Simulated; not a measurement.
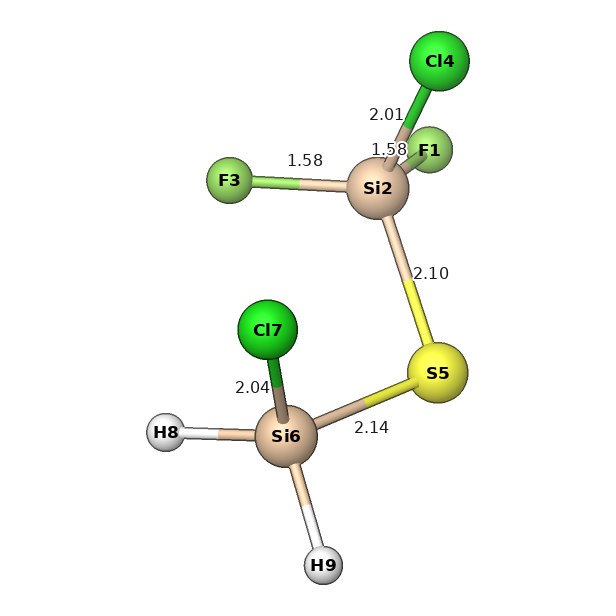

The numbers beside the sticks are distances in Å. Sticks don't show bond order. The geometry was computed by an optimisation with PBE0-D4/def2-TZVP. No frequency run is at hand to confirm it as a minimum.

### Which of the marked bonds are single, double, triple or aromatic?

F1–Si2 single; Si2–F3 single; Si2–Cl4 single; Si2–S5 single; S5–Si6 single; Si6–Cl7 single.

### Give the structure as SMILES.

F[Si](F)(Cl)S[SiH2]Cl

Run time: the PBE0-D4/def2-TZVP relaxation behind this (9 atoms in its input) needed 61 s on one NVIDIA H100 GPU, with 2 threads of AMD EPYC 7R13. The host and GPU were shared, and the program was a development build.
